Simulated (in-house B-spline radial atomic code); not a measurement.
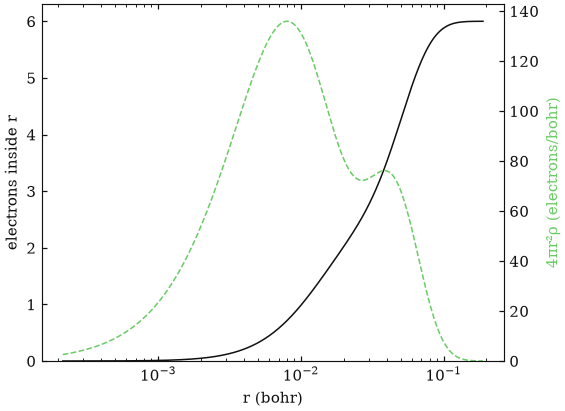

Np⁸⁷⁺ (Z = 93, 6 electrons) in the configuration [He] 2s2 2p2 (2p1/2: 2). Method: Dirac-Hartree-Fock, average of configuration, Fermi nucleus, basis-set limit; computed with an in-house B-spline radial code.

The plot shows the number of electrons inside radius r (solid) and the radial density 4πr²ρ (dashed).

Q: Describe it and give its main numbers.

Answer: The count levels off at 6 electrons. Half of them lie within 0.0332 bohr, 90 % within 0.0730 bohr and 99 % within 0.111 bohr. The radial density has a minimum at 0.027 bohr, where the count stands at 2.5; this parts the shells that the density resolves.

Run time: the calculation behind this took 0.13 s on one thread (processor not recorded).
